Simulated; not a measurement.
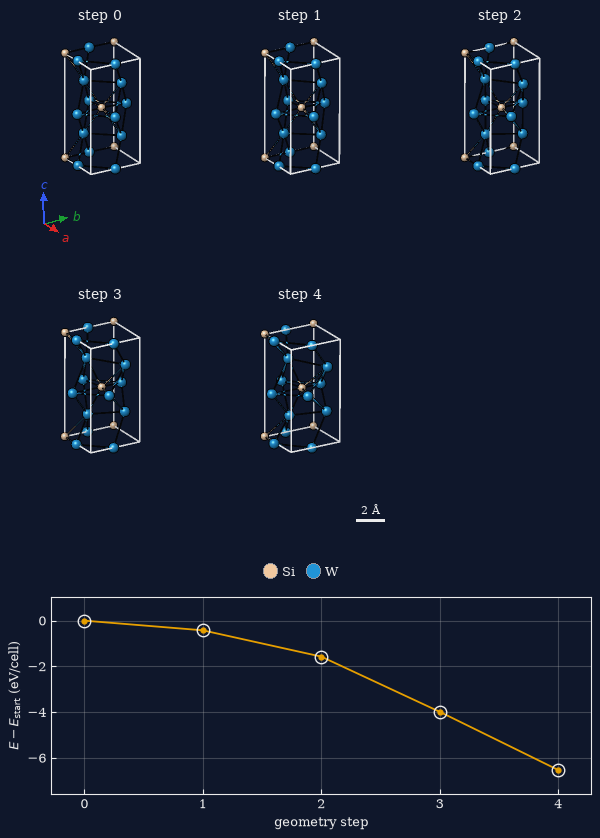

Frames of a relaxation of solid SiW4 (a generated structure, set up in P1) (coarse preliminary run), marked on the history of the run. The picture is a ball-and-stick view of the cell of the calculation, seen slightly off an axis.

Method: DFT PBE, scalar-relativistic, plane waves, PAW.

Input file:
```yaml
crystal:
  lattice:
    - [2.8938566652, -2.8582043834, -2.89166911]
    - [-2.832622087, -2.7908879265, 2.8855872314]
    - [-5.5952765032, 0.0551526997, -5.6460540923]
  atoms:
    - { symbol: Si, position: [0.5016226854, 0.4828646762, 0.5067967293] }
    - { symbol: Si, position: [1.0163690725, 0.9991914309, 0.0014857052] }
    - { symbol: W, position: [0.7391751656, 0.7635194837, 0.7512965578] }
    - { symbol: W, position: [0.2594214748, 0.2433888217, 0.2497115998] }
    - { symbol: W, position: [0.4853280577, 1.0124799726, 1.001918902] }
    - { symbol: W, position: [0.9968932972, 0.4960842792, 0.4926108954] }
    - { symbol: W, position: [1.0065349507, 0.4940185945, 0.001934666] }
    - { symbol: W, position: [0.4892787281, -0.0031536257, 0.4929032782] }
    - { symbol: W, position: [0.2471387272, 0.2596007556, 0.7493100533] }
    - { symbol: W, position: [0.7582378408, 0.7520056113, 0.2520316132] }
basis:
  ecutwfc: 420
kpoints:
  mp_grid: { grid: [6, 6, 4] }
hamiltonian:
  xc: pbe
scf:
  occupations: { method: gaussian, width: 0.2 }
  lower_state_search: "off"
output:
  forces: true
  stress: true
  eigenvalues: true
relax:
  adjacent_minimum: "off"
  f_tol: 0.025
  max_steps: 60
  cell: { stress_tol: 0.25 }
```

Launched with:
```bash
dft run input.yaml --threads 1 --pin off --max-ram 2560MiB --backend cpu --events-out ev --progress --plain --runs-dir out
```

What happens along the run?

The run was cut off at its time limit before the relaxation converged, so the last structure is only a point on the way. Over 4 geometry steps the energy falls by 6.527 eV per cell of the calculation. The largest force component goes from 2 to 2.2 eV/Å. Pressure: −0.80 GPa at the start and −2.90 GPa at the end. W6 moves most relative to the cell: 0.60 Å roughly along [−1 −3 0]. By element the largest moves are W 0.60 Å, Si 0.06 Å. The drawn cell changes as follows: a 4.991 → 4.808 Å (−3.7 %), b 4.913 → 4.789 Å (−2.5 %), c 7.949 → 7.779 Å (−2.1 %), α 90.9° → 91.1°, β 90.0° → 89.3°, γ 110.4° → 108.1°; the volume changes by −6.8 %. Near-neighbour distances that change, for instance: W3–W6 3.979 → 2.871 Å, W8–W10 3.909 → 2.841 Å, W4–W5 4.085 → 3.149 Å, W6–W10 3.896 → 2.978 Å. New near contacts form, among them: W3–W6 (3.98 → 2.87 Å), W6–W10 (3.90 → 2.98 Å), W8–W10 (3.91 → 2.84 Å). The space group stays P1 (No. 1). From step 0 to 1: W5 moves most (0.16 Å), volume −3.0 %, energy −0.423 eV per cell of the calculation. From step 1 to 2: W6 moves most (0.20 Å), volume −0.7 %, energy −1.149 eV per cell of the calculation. From step 2 to 3: W6 moves most (0.20 Å), volume −0.5 %, energy −2.412 eV per cell of the calculation. From step 3 to 4: W atoms move most (0.20 Å), volume −2.8 %, energy −2.543 eV per cell of the calculation.

Cost: the PBE cell relaxation behind this (10 atoms in its input) was stopped at its time limit after 9.6 min of wall time on one thread of Arm Neoverse V1, with a peak memory of 0.94 GiB. The host was shared with other jobs. The program was a development build.
